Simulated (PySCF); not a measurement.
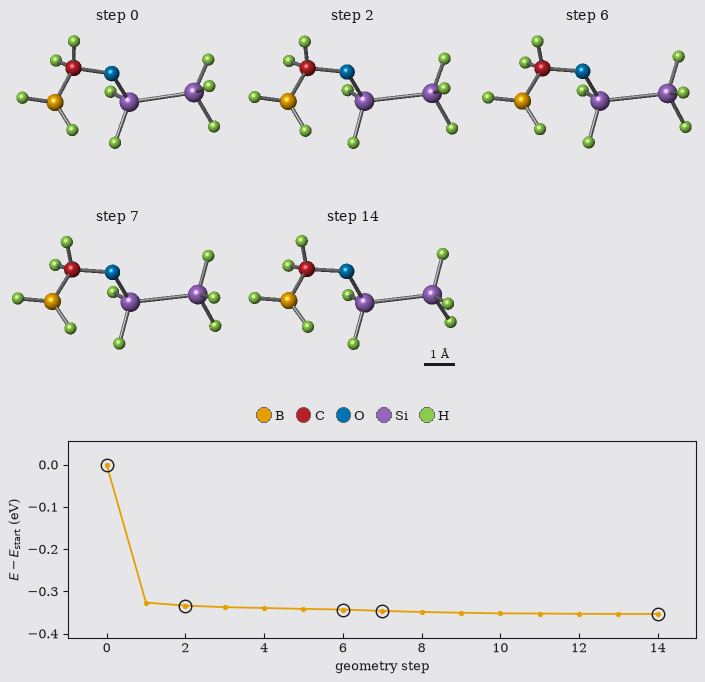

Frames of a relaxation of CH9BOSi2, marked on the history of the run. The picture is a ball-and-stick view, seen at a tilt.

The start comes from GFN2-xTB. Its atoms were then displaced at random by about 0.01 Å.

Theory: PBE0-D3(BJ)/def2-SVP geometry optimisation, gas phase (PySCF 2.14.0, density-fitted response routines). 

Question: What happens along the run?

Answer: After 14 geometry steps the energy has fallen by 0.353 eV. The largest move after the best rigid fit is that of an H atom, 0.59 Å. Largest moves by element: H 0.59 Å, Si 0.14 Å, B 0.12 Å, O 0.11 Å, C 0.09 Å. Among the contacts that change: Si–Si 2.254 → 2.338 Å, B–H 1.145 → 1.208 Å, H–Si 1.440 → 1.497 Å, H–Si 1.462 → 1.502 Å. Among the angles between lasting bonds that change: C–O–Si 129.9° → 123.2°, Si–Si–H 118.0° → 111.5°, Si–Si–H 116.7° → 110.3°. Among other motions, groups turn about Si–Si by about 25°. Cost: 86 s on 1 thread of Arm Neoverse V1, on a shared host. From step 0 to 2: an H atom moves most (0.18 Å), energy −0.334 eV. From step 2 to 6: an H atom moves most (0.21 Å), energy −0.009 eV. From step 6 to 7: H atoms move most (0.14 Å), energy −0.003 eV. From step 7 to 14: an H atom moves most (0.25 Å), energy −0.007 eV.

| step | E − E(0), eV |
| --- | --- |
| 0 | 0.0000 |
| 1 | -0.3265 |
| 2 | -0.3338 |
| 3 | -0.3373 |
| 4 | -0.3394 |
| 5 | -0.3415 |
| 6 | -0.3431 |
| 7 | -0.3463 |
| 8 | -0.3488 |
| 9 | -0.3506 |
| 10 | -0.3521 |
| 11 | -0.3524 |
| 12 | -0.3532 |
| 13 | -0.3534 |
| 14 | -0.3535 |
